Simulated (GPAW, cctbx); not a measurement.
# Si: does the functional change the density? PBE, LDA, RPBE and r²SCAN

Si in the hexagonal space group P6₃/mmc; a = 3.857 Å and c = 6.369 Å. The same cell was run with PBE, LDA, RPBE and r²SCAN in GPAW, and the bars show how far three structure factors of the conventional cell lie from those by PBE. The geometry is the one relaxed with PBE. Core electrons are frozen as in free atoms, for r²SCAN as in those by PBE.

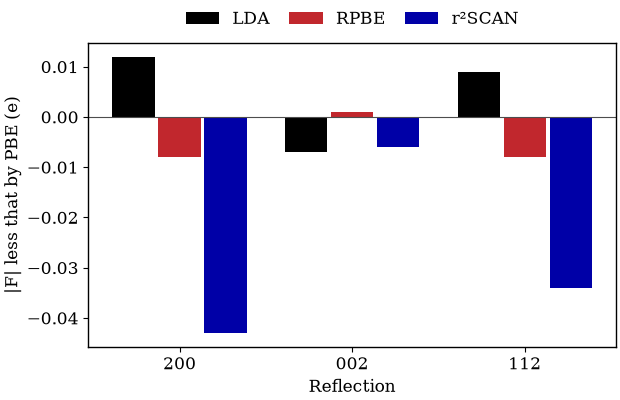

| functional | F(200) (e) | F(002) (e) | F(112) (e) |
| --- | --- | --- | --- |
| PBE | 15.922 | 30.374 | 22.667 |
| LDA | 15.934 | 30.367 | 22.676 |
| RPBE | 15.914 | 30.375 | 22.659 |
| r²SCAN | 15.879 | 30.368 | 22.633 |

The largest difference is −0.043 e, by r²SCAN on 200. For comparison, bonding itself changes |F| of 200 by −0.536 e with PBE, so the choice of functional is a small correction to it. Si normally takes another structure (Fd3̄m).

Values given without a source come from calculations.

Wall times of the underlying runs (Si), on shared hosts:

| program | run | level | atoms | k-mesh | cutoff | hardware | runs | wall time |
| --- | --- | --- | --- | --- | --- | --- | --- | --- |
| GPAW | SCF and density | PBE | 4 | 6×6×3 | 450 eV | 4 MPI ranks of Arm Neoverse V2 | 1 | 3.5 s |
| cctbx | structure factors | – | – | – | – | 1 thread of Arm Neoverse V2 | 4 | 0.17 to 0.19 s each |
| GPAW | SCF and density | LDA | 4 | 6×6×3 | 450 eV | 4 MPI ranks of Arm Neoverse V2 | 1 | 3.4 s |
| GPAW | SCF and density | RPBE | 4 | 6×6×3 | 450 eV | 4 MPI ranks of Arm Neoverse V2 | 1 | 3.7 s |
| GPAW | SCF and density | r2SCAN | 4 | 6×6×3 | 450 eV | 4 MPI ranks of Arm Neoverse V2 | 1 | 5.5 s |

Each time is that of one step. Some steps read the files of earlier runs, which need not all be listed here.
